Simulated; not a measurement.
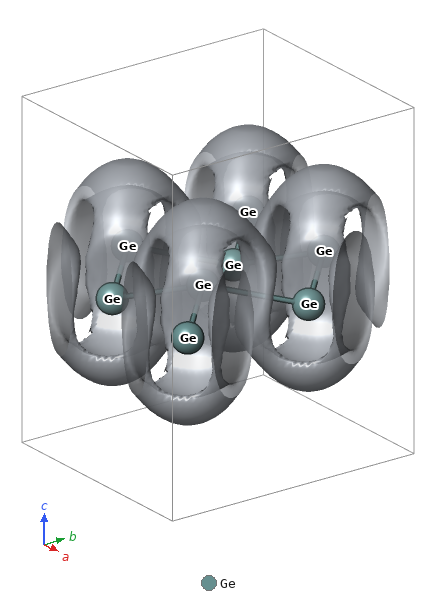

The picture shows: Ge (slab). Isosurface of the electron localisation function at 0.6 (grey), seen slightly off an axis. Core shells and regions of very low density are left out. Sticks mark near contacts.

Not relaxed (largest force 0.3 eV/Å).

Level of theory: DFT LDA, scalar-relativistic, plane waves, PAW.

Core electrons are frozen (PAW), and the valence fields are smoothed inside the atomic spheres.

### What do the ELF domains correspond to?

At this value the surface marks out sheets that run through the cell in two directions, counted in one cell of 2 atoms. Counts are for one cell; the picture repeats the cell along the surface. There are no localised bonds or lone pairs at this value. Along the contacts the grid gives the following. Ge–Ge (2.32 Å): the ELF peaks at about 0.70 between the atoms.

### Metal or insulator at this level of theory?

It is metallic or semimetallic at this level of theory: no gap opens.

Cost: the LDA single point behind this (2 atoms in its input) took 8 s of wall time on one thread of Arm Neoverse V2, with a peak memory of 0.47 GiB. The host was shared, and the program was a development build.
